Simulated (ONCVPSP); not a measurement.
# Mo: generating and testing an ONCV potential

Aim: build the potential from the settings below, then test how well it stands in for the atom: other configurations, scattering, ghost states and the plane-wave cutoff that it needs.

Method: ONCVPSP 4.0.1.1 (patched build), PBE, scalar-relativistic.

### Step 1. The design

Typed settings, in words:

```
element                 : molybdenum (Mo, Z = 42)
type                    : optimised norm-conserving Vanderbilt (ONCV)
frozen core             : [Ar] 3d10
valence charge          : 14
reference configuration : 4s2 4p6 4d4 (charge +2)
partial waves           : 4s: rc 1.50 bohr, ncon 4, nbas 8, qcut 7.5 1/bohr, 3 projectors, debl 1.9 Ha; 4p: rc 2.00 bohr, ncon 5, nbas 8, qcut 6.9 1/bohr, 2 projectors, debl 1.3 Ha; 4d: rc 1.55 bohr, ncon 4, nbas 8, qcut 5.5 1/bohr, 2 projectors, debl 1.2 Ha
local potential         : polynomial inside 0.95 bohr (lpopt 5, dvloc0 6 Ha)
core correction         : Teter function, fcfact 2.75, rcfact 1.6
```

The nodes and maxima of the atom's own shells, from an earlier all-electron run, set the scale for the radii.

All-electron outer shells of the reference configuration (PBE, scalar-relativistic, ld1.x):

```json
{"shell": "4s", "level (eV)": "-82.75", "outermost node (bohr)": "0.51", "outermost maximum (bohr)": "0.99"}
{"shell": "4p", "level (eV)": "-56.75", "outermost node (bohr)": "0.52", "outermost maximum (bohr)": "1.06"}
{"shell": "4d", "level (eV)": "-20.83", "outermost node (bohr)": "0.53", "outermost maximum (bohr)": "1.35"}
{"shell": "5s", "level (eV)": "-17.70", "outermost node (bohr)": "1.32", "outermost maximum (bohr)": "2.62"}
{"shell": "5p", "level (eV)": "-12.69", "outermost node (bohr)": "1.49", "outermost maximum (bohr)": "3.12"}
```

### Step 2. The generation run

The input, Mo.dat:

```
# ATOM AND REFERENCE CONFIGURATION
# atsym  z   nc   nv     iexc    psfile
  Mo 42.00    6    3        4      upf
#
#   n    l    f
    1    0    2.00
    2    0    2.00
    2    1    6.00
    3    0    2.00
    3    1    6.00
    3    2   10.00
    4    0    2.00
    4    1    6.00
    4    2    4.00
#
# PSEUDOPOTENTIAL AND OPTIMIZATION
# lmax
    2
#
#   l,   rc,      ep,       ncon, nbas, qcut
    0    1.50    0.00    4    8    7.50
    1    2.00    0.00    5    8    6.90
    2    1.55    0.00    4    8    5.50
#
# LOCAL POTENTIAL
# lloc, lpopt,  rc(5),   dvloc0
    4    5    0.95    6.00
#
# VANDERBILT-KLEINMAN-BYLANDER PROJECTORs
# l, nproj, debl
    0    3    1.90
    1    2    1.30
    2    2    1.20
#
# MODEL CORE CHARGE
# icmod, fcfact, rcfact
    3    2.75    1.60
#
# LOG DERIVATIVE ANALYSIS
# epsh1, epsh2, depsh
   -5.00    5.00    0.04
#
# OUTPUT GRID
# rlmax, drl
    6.00    0.01
#
# TEST CONFIGURATIONS
# ncnf
    4
# nvcnf
#   n    l    f
    4
    4    0    2.00
    4    1    6.00
    4    2    5.00
    5    0    1.00
#
    3
    4    0    2.00
    4    1    6.00
    4    2    5.00
#
    3
    4    0    2.00
    4    1    6.00
    4    2    3.00
#
    4
    4    0    2.00
    4    1    6.00
    4    2    4.00
    5    0    2.00
#
```

Command:

```sh
$ oncvpsp.x < Mo.dat > Mo.out
```

What the program wrote to Mo.out (without the consistency checks and plot data):

```text
ONCVPSP  (Optimized Norm-Conservinng Vanderbilt PSeudopotential)
scalar-relativistic version 4.0.1.1, modified

#   n    l    f        energy (Ha)
    1    0    2.00    -7.2915509E+02
    2    0    2.00    -1.0356975E+02
    2    1    6.00    -9.2660172E+01
    3    0    2.00    -1.8196296E+01
    3    1    6.00    -1.4620975E+01
    3    2   10.00    -8.8049601E+00
    4    0    2.00    -3.0411519E+00
    4    1    6.00    -2.0855480E+00
    4    2    4.00    -7.6537044E-01

Reference configufation results
  iterations    21
  all-electron total energy (Ha)   -4.04779792D+03

Begin loop to  construct optimized pseudo wave functions
and semi-local pseudopoentials for all angular momenta

WARNING wellstate: negative energy specified for n= 5 l=  0
WARNING scattering state with energy  0.25000000
WARNING will be used for the first projector

   Wellstate for l =  0  n =  6
     eigenvalue =   0.2500
     asymptotic potential =   0.7500
     half-point radius =  3.8994

   Wellstate for l =  0  n =  7
     eigenvalue =   2.1500
     asymptotic potential =   2.6500
     half-point radius =  3.4524

Calculating optimized projector #   1

 for l=   0

    Fraction of norm inside rc  0.859075
    Optimizing pswf for qcut=   7.50 a_B^-1,  ecut=  28.16 Ha
    Residual kinetic energy error=  2.48D-05 Ha

    Energy error per electron        Cutoff
         Ha          eV             Ha
         0.01000     0.27211       17.59
         0.00100     0.02721       22.17
         0.00010     0.00272       25.92
         0.00001     0.00027       47.58

Calculating optimized projector #   2

 for l=   0

    Fraction of norm inside rc  0.038773
    Optimizing pswf for qcut=   7.50 a_B^-1,  ecut=  28.16 Ha
    Residual kinetic energy error=  1.80D-05 Ha

    Energy error per electron        Cutoff
         Ha          eV             Ha
         0.01000     0.27211       14.51
         0.00100     0.02721       20.66
         0.00010     0.00272       25.16
         0.00001     0.00027       31.72

Calculating optimized projector #   3

 for l=   0

    Fraction of norm inside rc  0.043149
    Optimizing pswf for qcut=   7.50 a_B^-1,  ecut=  28.16 Ha
    Residual kinetic energy error=  5.17D-05 Ha

    Energy error per electron        Cutoff
         Ha          eV             Ha
         0.01000     0.27211       16.59
         0.00100     0.02721       22.51
         0.00010     0.00272       26.95
         0.00001     0.00027       39.83

WARNING wellstate: negative energy specified for n= 5 l=  1
WARNING scattering state with energy  0.25000000
WARNING will be used for the first projector

   Wellstate for l =  1  n =  6
     eigenvalue =   0.2500
     asymptotic potential =   0.7500
     half-point radius =  4.8336

Calculating optimized projector #   1

 for l=   1

    Fraction of norm inside rc  0.943370
    Optimizing pswf for qcut=   6.90 a_B^-1,  ecut=  23.83 Ha
    Residual kinetic energy error=  4.80D-06 Ha

    Energy error per electron        Cutoff
         Ha          eV             Ha
         0.01000     0.27211        9.27
         0.00100     0.02721       11.68
         0.00010     0.00272       14.35
         0.00001     0.00027       22.11

Calculating optimized projector #   2

 for l=   1

    Fraction of norm inside rc  0.081414
    Optimizing pswf for qcut=   6.90 a_B^-1,  ecut=  23.83 Ha
    Residual kinetic energy error=  5.73D-06 Ha

    Energy error per electron        Cutoff
         Ha          eV             Ha
         0.01000     0.27211        7.90
         0.00100     0.02721       10.58
         0.00010     0.00272       13.88
         0.00001     0.00027       22.57

   Wellstate for l =  2  n =  5
     eigenvalue =   0.4346
     asymptotic potential =   0.9346
     half-point radius =  2.8953

Calculating optimized projector #   1

 for l=   2

    Fraction of norm inside rc  0.469047
    Optimizing pswf for qcut=   5.50 a_B^-1,  ecut=  15.14 Ha
    Residual kinetic energy error=  5.87D-03 Ha

    Energy error per electron        Cutoff
         Ha          eV             Ha
         0.01000     0.27211       14.02
         0.00100     0.02721       31.92
         0.00010     0.00272       91.20
         0.00001     0.00027      104.27

Calculating optimized projector #   2

 for l=   2

    Fraction of norm inside rc  0.133447
    Optimizing pswf for qcut=   5.50 a_B^-1,  ecut=  15.14 Ha
    Residual kinetic energy error=  5.12D-03 Ha

    Energy error per electron        Cutoff
         Ha          eV             Ha
         0.01000     0.27211       13.73
         0.00100     0.02721       18.64
         0.00010     0.00272       45.81
         0.00001     0.00027      118.63

Construct Vanderbilt / Kleinmman-Bylander projectors

B matrix Hermiticity error, ll=   0
   1   2   -3.0895E-04
   1   3    4.7589E-04
   2   3    6.1990E-05

  Orthonormal projector coefficients  1.8249E+01  4.2105E+00  8.7245E-01

B matrix Hermiticity error, ll=   1
   1   2   -1.8571E-04

  Orthonormal projector coefficients  5.8380E+00  1.0501E+00

B matrix Hermiticity error, ll=   2
   1   2    1.0955E-04

  Orthonormal projector coefficients  2.9819E+01  2.6603E+00

Model core correction analysis
  based on d2Exc/dn_idn_j

d2excae - all-electron derivatives

   -3.446403D-02   -3.062526D-02   -1.816032D-02
   -3.062547D-02   -2.892013D-02   -2.004289D-02
   -1.816037D-02   -2.004280D-02   -2.228521D-02

d2excps - pseudofunction derivatives with no core correction

   -3.906541D-02   -3.431786D-02   -1.959907D-02
   -3.431840D-02   -3.149041D-02   -2.090192D-02
   -1.959934D-02   -2.090184D-02   -2.290195D-02

rms 2nd derivative error    2.604462E-03

rmatch, rhocmatch    0.7530   11.6561

Teter function model core charge with specified parameters

d2excps - pseudofunction derivatives with core correction

   -3.062886D-02   -2.761358D-02   -1.742786D-02
   -2.761372D-02   -2.619540D-02   -1.921340D-02
   -1.742780D-02   -1.921322D-02   -2.229512D-02

rms 2nd derivative error    2.178761E-03

Pseudoatom total energy  -67.713869

Diagnostic tests using Vanderbilt-Kleinman-Bylander pseudopotentials
  1 or more projectors used as specified by nproj input data

   l    rcore       rmatch      e in        delta e   norm test  slope test

   0   1.5071443   1.5529045  -3.0411519  -0.0000032   1.0001570   1.0001642
   0   1.5071443   1.5529045   0.2500000   0.0000394   1.0003623   1.0003623
   0   1.5071443   1.5529045   2.1500000   0.0001120   1.0003715   1.0003715

   1   2.0084357   2.0694161  -2.0855480   0.0000003   1.0001114   1.0001118
   1   2.0084357   2.0694161   0.2500000   0.0000187   1.0001543   1.0001543

   2   1.5529045   1.6000541  -0.7653704   0.0000084   1.0000763   1.0001124
   2   1.5529045   1.6000541   0.4346296   0.0000192   1.0002084   1.0002084

 Testing for bound ghosts
   n   l    E NL Schr. Eq   E Basis Diag.   E Cutoff

   1   0       -3.041155       -3.041148    153.96

   2   1       -2.085548       -2.085528     75.50

   3   2       -0.765362       -0.759621    142.54

 Testing for highly-localized positive-energy ghosts
       l    <radius>/rc     E Basis Diag.   E Cutoff

       0        0.358503       13.867393    153.96  WARNING - GHOST(+)

       2        0.934851      112.714650    142.54  WARNING - GHOST(+)

Test configuration 0

   n   l     f        eae           eps        diff
   1   0  2.0000 -729.15509199
   2   0  2.0000 -103.56975447
   2   1  6.0000  -92.66017218
   3   0  2.0000  -18.19629598
   3   1  6.0000  -14.62097519
   3   2 10.0000   -8.80496008
   4   0  2.0000   -3.04115194   -3.04115510   -3.16D-06
   4   1  6.0000   -2.08554804   -2.08554778    2.54D-07
   4   2  4.0000   -0.76537044   -0.76536201    8.43D-06

    Total energies and differences
      AE_ref= -4.04779792D+03  AE_tst= -4.04779792D+03  dif=  0.00D+00
      PS_ref= -6.77138690D+01  PS_tst= -6.77138690D+01  dif=  2.84D-14
      PSP excitation error= -2.84D-14

Test configuration 1

   n   l     f        eae           eps        diff
   1   0  2.0000 -728.47039780
   2   0  2.0000 -102.88456092
   2   1  6.0000  -91.97505839
   3   0  2.0000  -17.51227143
   3   1  6.0000  -13.93697492
   3   2 10.0000   -8.12082945
   4   0  2.0000   -2.36471407   -2.36484484   -1.31D-04
   4   1  6.0000   -1.41432009   -1.41436121   -4.11D-05
   4   2  5.0000   -0.13792070   -0.13791451    6.19D-06
   5   0  1.0000   -0.15018184   -0.15016232    1.95D-05

    Total energies and differences
      AE_ref= -4.04779792D+03  AE_tst= -4.04861934D+03  dif= -8.21D-01
      PS_ref= -6.77138690D+01  PS_tst= -6.85353185D+01  dif= -8.21D-01
      PSP excitation error=  3.12D-05

Test configuration 2

   n   l     f        eae           eps        diff
   1   0  2.0000 -728.71926635
   2   0  2.0000 -103.12951684
   2   1  6.0000  -92.22026278
   3   0  2.0000  -17.75824307
   3   1  6.0000  -14.18292710
   3   2 10.0000   -8.36647840
   4   0  2.0000   -2.61340332   -2.61399205   -5.89D-04
   4   1  6.0000   -1.66434364   -1.66462727   -2.84D-04
   4   2  5.0000   -0.38270971   -0.38267988    2.98D-05

    Total energies and differences
      AE_ref= -4.04779792D+03  AE_tst= -4.04836612D+03  dif= -5.68D-01
      PS_ref= -6.77138690D+01  PS_tst= -6.82820543D+01  dif= -5.68D-01
      PSP excitation error= -1.67D-05

Test configuration 3

   n   l     f        eae           eps        diff
   1   0  2.0000 -729.67518224
   2   0  2.0000 -104.09668637
   2   1  6.0000  -93.18668284
   3   0  2.0000  -18.71737570
   3   1  6.0000  -15.14202315
   3   2 10.0000   -9.32684735
   4   0  2.0000   -3.53901479   -3.53796313    1.05D-03
   4   1  6.0000   -2.57322110   -2.57274035    4.81D-04
   4   2  3.0000   -1.20928239   -1.20904863    2.34D-04

    Total energies and differences
      AE_ref= -4.04779792D+03  AE_tst= -4.04681509D+03  dif=  9.83D-01
      PS_ref= -6.77138690D+01  PS_tst= -6.67310997D+01  dif=  9.83D-01
      PSP excitation error=  5.82D-05

Test configuration 4

   n   l     f        eae           eps        diff
   1   0  2.0000 -728.57363640
   2   0  2.0000 -102.99535090
   2   1  6.0000  -92.08531984
   3   0  2.0000  -17.62112040
   3   1  6.0000  -14.04585217
   3   2 10.0000   -8.23030168
   4   0  2.0000   -2.46588869   -2.46512967    7.59D-04
   4   1  6.0000   -1.51012007   -1.50970348    4.17D-04
   4   2  4.0000   -0.20772146   -0.20782512   -1.04D-04
   5   0  2.0000   -0.17928551   -0.17922699    5.85D-05

    Total energies and differences
      AE_ref= -4.04779792D+03  AE_tst= -4.04861205D+03  dif= -8.14D-01
      PS_ref= -6.77138690D+01  PS_tst= -6.85280174D+01  dif= -8.14D-01
      PSP excitation error=  2.06D-05
```

It took 6.2 s on 1 thread of Neoverse-N1, shared host.

The projector energies used in the s channel were -3.041, 0.250, 2.150 Ha; the program set a typed value aside. The projector energies used in the p channel were -2.086, 0.250 Ha; the program set a typed value aside.

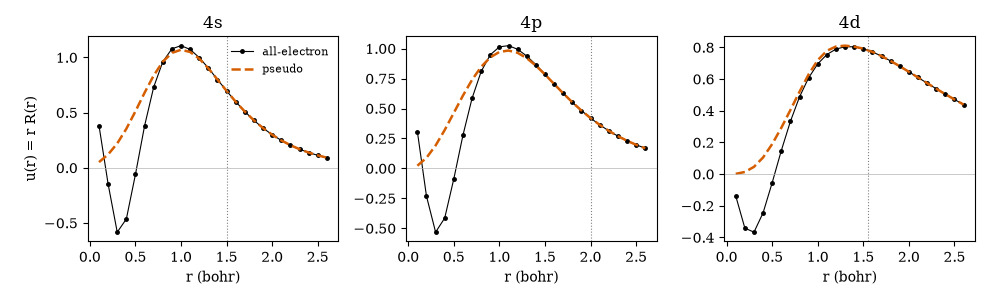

Bound waves of the atom and their pseudo partners (4s, 4p, 4d), with the matching radii dotted. The curves join 26 sampled radii, too few to resolve the innermost nodes.

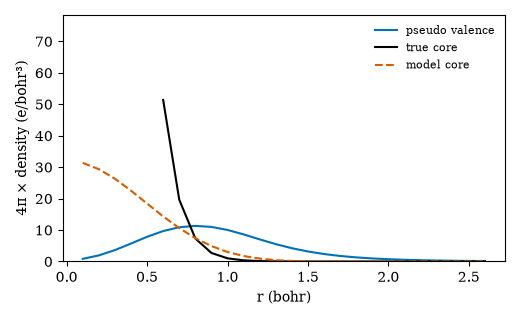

Valence density, true core and model core. The true core is left out near the nucleus, where the program caps it.

### Step 3. Transferability, from the output's test configurations

Excitation and ionisation energies from 4s2 4p6 4d4, with the error of the potential.

```csv
valence configuration,charge,ΔE all-electron (eV),error AE − PS (meV)
4s2 4p6 4d5 5s1,0,-22.352,+0.8
4s2 4p6 4d5,+1,-15.462,-0.5
4s2 4p6 4d3,+3,26.744,+1.6
4s2 4p6 4d4 5s2,0,-22.154,+0.6
```

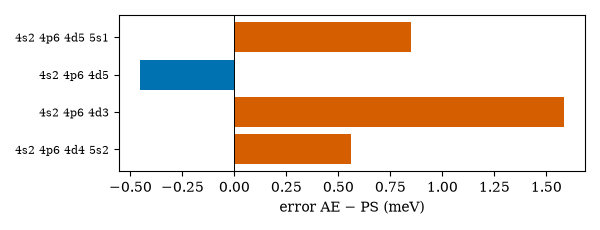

Error of the potential in each test configuration.

### Step 4. Logarithmic derivatives

Taken from the files of the generation run. The phase is arctan(r·R′/R) of the radial function R, unwrapped, with energies in Ha. A pole is an energy at which the radial function vanishes at the test radius. The pseudo phase is shifted by a multiple of π to meet the all-electron one at the reference energy. Levels narrower than the energy grid can be missing from the poles. The last column is the largest difference on the grid between −0.5 and +0.5 Ha.

```tsv
channel	radius (bohr)	reference (Ha)	poles AE	poles PS	window around the reference with phases within 0.05 rad (Ha)	largest difference near zero (rad)
s	1.53	-3.04	-1.95	-1.95	the whole range	0.000
p	2.03	-2.09	-1.80, 3.91	-1.80, 3.86	the whole range	0.000
d	1.57	-0.77	1.24	1.24	below 4.9	0.000
```

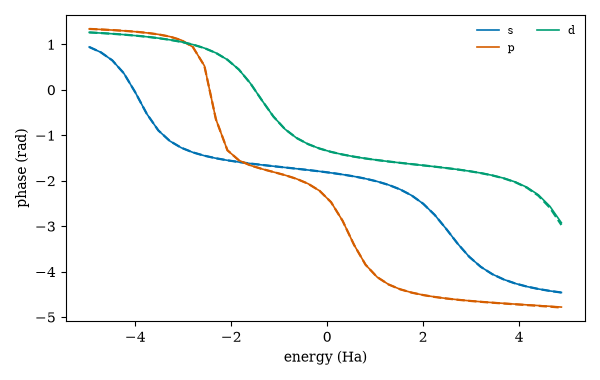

All-electron (solid) and pseudo (dashed) phases against energy.

### Step 5. Convergence and ghost test

From the same output: the cutoffs (Ha) at which the residual kinetic energy of the hardest occupied pseudo-wave falls to 1 and 0.1 mHa per electron are 32 Ha and 91 Ha.

The program's own ghost test: no bound ghost flagged; GHOST(+) flagged for s at 377.4 eV, d at 3067.1 eV.

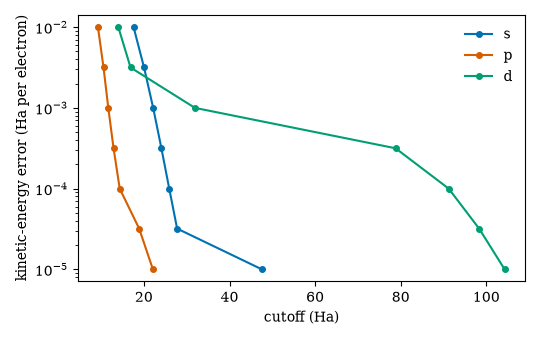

Convergence profile of the first projector's wave in each channel.

### Step 6. Summary of results

| quantity | value |
| --- | --- |
| cutoffs for 1 and 0.1 mHa per electron, occupied waves | 32 Ha and 91 Ha |
| bound ghosts | none found |
| GHOST(+) flags | s at 377 eV, d at 3067 eV |
| largest test error (AE − PS) | +1.6 meV, for 4s2 4p6 4d3 |
| largest phase difference near zero energy, channels read | 0.000 rad |
| rms error of d²Exc/dn², without and with the model core | 2.60 and 2.18 mHa |
| projector energies reset by the program | s: -3.041, 0.250, 2.150 Ha; p: -2.086, 0.250 Ha |

What this shows: By total energies transferability is very good: the largest error is 1.6 meV on 26.7 eV, for 4s2 4p6 4d3. It counts as of middling hardness, with 32 Ha needed at the looser tolerance. The tighter tolerance needs 91 Ha, and converged work needs a cutoff nearer that. At the looser tolerance the 4d wave is the slowest; 4s needs 22 Ha. No bound ghost shows below the valence levels. Near zero energy the phases of the channels with partial waves agree within 0.001 rad. The program also flags highly localised states, GHOST(+) (s, d). These are tests on the free atom; a crystal test is still owed.
